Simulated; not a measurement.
# ZrN/AlN/Zr: conductance against the thickness of the layer, part 2 of 7

How fast does the current through ZrN/AlN/Zr fall with each added layer? The lower electrode is ZrN rock salt(111), the upper one Zr hcp(0001); the barrier is AlN wurtzite(0001) (whole bilayers). In the first transport cell, after relaxation, the nearest pair of electrode and barrier is Zr–N at 2.17 Å, along the normal, at the lower face and Zr–N at 2.87 Å, along the normal, at the upper one. All share a net of side 3.253 Å, which strains the lower electrode by +0.0 %, the upper one by +0.7 % and the barrier by +3.9 %, against typed lattice constants near PBE's. The first steps treat the bulk electrodes alone.

PBE DFT, plane waves, PAW files (the session's first sound run).

So far: Starting point; The strained electrode, 6 atoms, electrode ZrN rock salt(111).

## 3. The strained electrode, 2 atoms, electrode Zr hcp(0001)

System of this step: Zr. It takes space group P6_3/mmc (No. 194, hexagonal). Conventional cell: a = 3.253 Å, b = 3.253 Å, c = 5.144 Å, α = 90.00°, β = 90.00°, γ = 120.00°. Nearest to Zr lie 12 Zr at 3.18 to 3.25 Å.

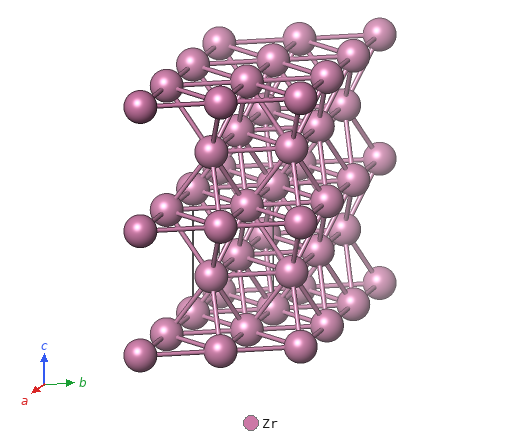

The cell of this step (zirconium pink). 3×2×2 cells are drawn. Some periodic images of atoms are drawn too.

The electrode is held to the junction's net and relaxed along the normal; its spacing is used for the ideal lead layers.

The input, input.yaml:

```yaml
crystal:
  lattice:
    - [3.253, 0.0, 0.0]
    - [-1.6265, 2.8171806385, 0.0]
    - [0.0, 0.0, 5.144230031]
  atoms:
    - { symbol: Zr, position: [0.0, 0.0, 0.0] }
    - { symbol: Zr, position: [0.3333333333, 0.6666666667, 0.5] }
kpoints:
  mp_grid: { grid: [12, 12, 6] }
scf:
  occupations: { method: fermi_dirac, width: 0.1 }
  max_iter: 150
hamiltonian:
  xc: pbe
relax:
  f_tol: 0.01
  max_steps: 40
  cell: { fix: [a, b, angles] }
```

Started as:

```
$ dft run input.yaml --threads 4 --pin off --max-ram 12288MiB --backend cpu --events-out ev --progress --plain --runs-dir out
```

Numbers of over 12 decimals in the logs are rounded to 6 here.

The program printed:

```text
[...]
Crystal: 2 atoms, lattice volume = 47.143 Å³
Basis set: ecut = 420 eV, 929 PW (Γ), exchange–correlation on 48×48×72 points (8 copies of the dense FFT grid, shifted against one another)
Bands: 16, of which v1, the nominal top of the filled ones, is band 12 counted from 1 (11 counted from 0)
Symmetry: 24 space group operations
[...]
k-points: 76 of 864
[...]
SCF iter   1: F=—  HF=-8367.703242 eV  |F-HF|=—  |Δ(HF+E_count)|=         —  Δρ=2.81e-3  dr2=1.50e-3  ethr=1.77e-3  ⟨swp⟩=5.0  Hψ=11347  notcnv=0
automatic band count: the SCF goes on with 20 bands, as 16 were too few: the levels above may hold too much charge
[...]
SCF iter   2: F=—  HF=-8367.702480 eV  |F-HF|=—  |Δ(HF+E_count)|=   7.62e-4  Δρ=1.69e-3  dr2=5.86e-4  ethr=6.26e-6  ⟨swp⟩=2.8  Hψ=2947  notcnv=0
[...]
SCF iter   6: F=-8367.702786 eV  HF=-8367.702786 eV  |F-HF|=1.02e-10  |Δ(HF+E_count)|=   4.35e-9  Δρ=1.01e-6  dr2=1.27e-10  ethr=1.92e-10  ⟨swp⟩=2.0  Hψ=4850  notcnv=0
SCF 1 converged in 6 iterations: F = -8367.702786 eV  dr2 = 1.27e-10
[...]
relax step   1: F+E_penalty+E_count = -8367.70278595 eV  Δ(F+E_penalty+E_count) = +0.000e0 eV  max|allowed force component| = 6.361e-17 eV/Å  Δτ_max = 0.0000 Å  P = -0.584 GPa  Ω = 47.143 Å³  fix = [a, b, alpha, beta, gamma]  reactions: a -0.958, b -0.958 GPa  (6 SCF iters, dr2 threshold 1.00e-7 eV, accepted)
Crystal: 2 atoms, lattice volume = 47.217 Å³
Basis set: ecut = 420 eV, 941 PW (Γ), exchange–correlation on 48×48×72 points (8 copies of the dense FFT grid, shifted against one another)
Bands: 20, of which v1, the nominal top of the filled ones, is band 12 counted from 1 (11 counted from 0)
[...]
SCF iter   6: F=-8367.702795 eV  HF=-8367.702795 eV  |F-HF|=0.00e0  |Δ(HF+E_count)|=  1.82e-12  Δρ=8.33e-9  dr2=2.46e-14  ethr=1.00e-12  ⟨swp⟩=1.1  Hψ=3353  notcnv=0
SCF 2 converged in 6 iterations: F = -8367.702795 eV  dr2 = 2.46e-14
relax step   2: F+E_penalty+E_count = -8367.70279482 eV  Δ(F+E_penalty+E_count) = -8.876e-6 eV  max|allowed force component| = 5.089e-17 eV/Å  Δτ_max = 0.0000 Å  P = -0.734 GPa  Ω = 47.217 Å³  energy of the carried Pulay correction = -8.450e-6 eV  fix = [a, b, alpha, beta, gamma]  reactions: a -1.056, b -1.056 GPa  (6 SCF iters, dr2 threshold 6.81e-8 eV, accepted)
Crystal: 2 atoms, lattice volume = 47.191 Å³
[...]
SCF iter   6: F=-8367.702805 eV  HF=-8367.702805 eV  |F-HF|=1.82e-12  |Δ(HF+E_count)|=  1.82e-12  Δρ=2.21e-9  dr2=1.63e-15  ethr=1.00e-12  ⟨swp⟩=1.0  Hψ=3344  notcnv=0
SCF 3 converged in 6 iterations: F = -8367.702805 eV  dr2 = 1.63e-15
relax step   3: F+E_penalty+E_count = -8367.70280501 eV  Δ(F+E_penalty+E_count) = -1.019e-5 eV  max|allowed force component| = 3.701e-17 eV/Å  Δτ_max = 0.0000 Å  P = -0.681 GPa  Ω = 47.191 Å³  energy of the carried Pulay correction = -5.486e-6 eV  fix = [a, b, alpha, beta, gamma]  reactions: a -1.022, b -1.022 GPa  (6 SCF iters, dr2 threshold 1.99e-8 eV, accepted)
[...]
SCF iter   1: F=—  HF=-8367.702816 eV  |F-HF|=—  |Δ(HF+E_count)|=         —  Δρ=5.44e-6  dr2=4.08e-10  ethr=5.70e-8  ⟨swp⟩=3.6  Hψ=10357  notcnv=0
eigensolver tolerance schedule: the retry pair's looser diagonalisation over-reported the residual by 33490.87 of it (diagonalisation noise at 1.60 of the residual, at the tolerance the schedule requests for it); recorded, not acted on — ethr = c·dr2/N_el stays at c = 1.0e-1
[...]
SCF iter   2: F=—  HF=-8367.702811 eV  |F-HF|=—  |Δ(HF+E_count)|=   4.82e-6  Δρ=2.71e-6  dr2=9.38e-11  ethr=1.70e-12  ⟨swp⟩=2.9  Hψ=2896  notcnv=0
[...]
SCF iter   7: F=-8367.702811 eV  HF=-8367.702811 eV  |F-HF|=1.82e-12  |Δ(HF+E_count)|=  1.82e-12  Δρ=2.49e-10  dr2=9.43e-18  ethr=1.00e-12  ⟨swp⟩=2.0  Hψ=3914  notcnv=0
SCF 4 converged in 7 iterations: F = -8367.702811 eV  dr2 = 9.43e-18
relax step   4: F+E_penalty+E_count = -8367.70281135 eV  Δ(F+E_penalty+E_count) = -6.341e-6 eV  max|allowed force component| = 3.469e-17 eV/Å  Δτ_max = 0.0000 Å  P = -0.681 GPa  Ω = 47.191 Å³  fix = [a, b, alpha, beta, gamma]  reactions: a -1.022, b -1.022 GPa  stress off target by 7.33e-5 GPa on what of the cell is left free  SCF on the basis re-selected at this cell (its energy is not comparable with the rows above)  (7 SCF iters)
basis re-selected at this cell: Δ(F+E_penalty+E_count) = -6.341e-6 eV, ΔP = +0.000 GPa vs the last step (what re-selecting the basis moved, of the pressure what is left beyond the Pulay correction that the steps carried, after the strain that the cell walked since its last selection, with what the two solves' SCF thresholds leave and, on support functions, any second-order correction that the steps lacked; it is no m [...]
SCF converged after 7 iterations
Free energy (F): -8367.702811 eV
[...]
Internal energy: -8367.631596 eV  (E = F + TS)
E sigma→0 (E₀):  -8367.667204 eV
Entropy (-TS):   -0.071215 eV (-35.608 meV/atom)
Fermi energy:    13.766754 eV
[...]
--- Stress (GPa, compression-positive) ---
       -1.021911       0.000000      -0.000000
        0.000000      -1.021911       0.000000
       -0.000000       0.000000      -0.000073
  P = ⅓ Tr σ = -0.6813 GPa (-6.813 kbar)
--- Relaxed structure (3 steps of the walk, 3 accepted, 1 SCFs on fresh bases) ---
[...]
cell:  # Å, volume = 47.1910 Å³
    - [3.253000, 0, 0]
    - [-1.626500, 2.817181, 0]
    - [0, 0, 5.149442]
  atoms:
    - { symbol: Zr, position: [9.251858539620026e-18, -5.0885221963063406e-17, 0] }
    - { symbol: Zr, position: [0.333333, 0.666667, 0.5] }
```

Run time: 3.4 s. Hardware: 4 threads of Intel Xeon Platinum 8375C at 2.90GHz (Ice Lake), shared host; peak memory 0.47 GiB.

The steps of the relaxation:

```
step  energy less that of the first step (eV)  largest force component (eV/Å)  pressure (GPa)  volume (Å³)
   1                                   0.0000                          0.0000           -0.58        47.14
   2                                   0.0000                          0.0000           -0.73        47.22
   3                                   0.0000                          0.0000           -0.68        47.19
  4*                                   0.0000                          0.0000           -0.68        47.19
```

Relaxation steps marked * repeat the geometry before them on a plane-wave basis chosen anew for their cell, so energy and pressure can jump there.

Forces are held to the 24 operations that the run works with; a distortion that breaks them can't arise in this run.

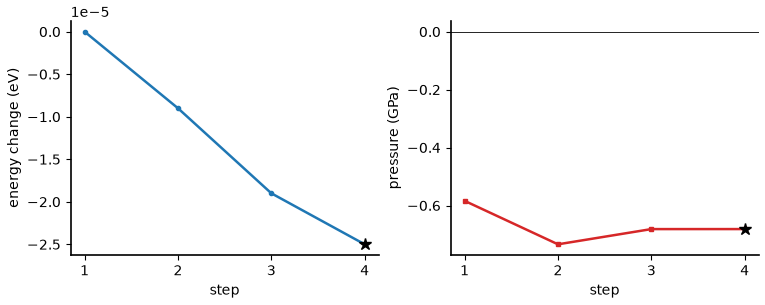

Energy and pressure along the relaxation. Stars mark steps on a basis chosen anew.

```
conventional cell, symmetrised  before  after  change
                         a (Å)   3.253  3.253  -0.0 %
                         b (Å)   3.253  3.253  -0.0 %
                         c (Å)   5.144  5.149  +0.1 %
              volume (Å³/atom)   23.57  23.60  +0.1 %
```

Final coordinates:

```xyz
2
Lattice="3.2530 0.0000 0.0000 -1.6265 2.8172 0.0000 0.0000 0.0000 5.1494" Properties=species:S:1:pos:R:3 pbc="T T T"
Zr    0.0000    0.0000    0.0000
Zr    0.0000    1.8781    2.5747
```

This step gave:

| Quantity | Value |
| --- | --- |
| free energy | -8367.7028 eV |
| Fermi energy | 13.77 eV |
| pressure | -0.6813 GPa |

(Continued in part 3 of 7.)

[Logs are printed without paths, hosts, clocks, repeated set-up lines and the standing remarks that a program may print on its own settings, such as how far it seeks lower states.]

[Hosts, paths, dates, database ids (printed as entryN), source tags and the programs' standing remarks are cut or masked in the printed files.]
